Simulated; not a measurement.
# Where in k electrons pass: Σ11(113) grain boundary in fcc Ni

Electrons pass Σ11(113) grain boundary in fcc Ni along the stacking direction (PBE). Each point is one wave vector in the plane, which is kept on the way through; each spin is counted by itself, at the Fermi level. The mesh has 26 × 26 points.

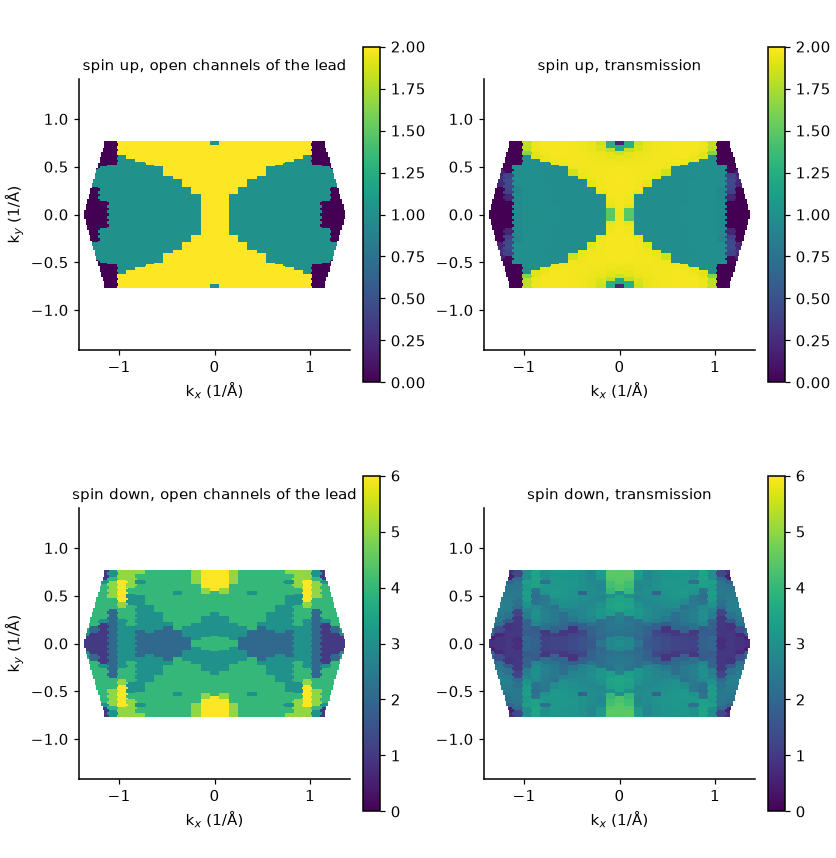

Averaged over the zone for spin up the lead offers 1.30 channels a cell and 1.2 pass, 94 %. Over 9 % of the zone the lead has no channel at this energy, so nothing can pass there. Averaged over the zone for spin down the lead offers 3.57 channels a cell and 2.4 pass, 68 %.

Values given without a source come from calculations.

Measured cost: 22 min on 4 threads of Intel Xeon 6975P-C (Granite Rapids), shared host (SCF and transmission, PBE, spin-polarised, Ni, 40 atoms, k-mesh 11×11×1, cutoff 420 eV).
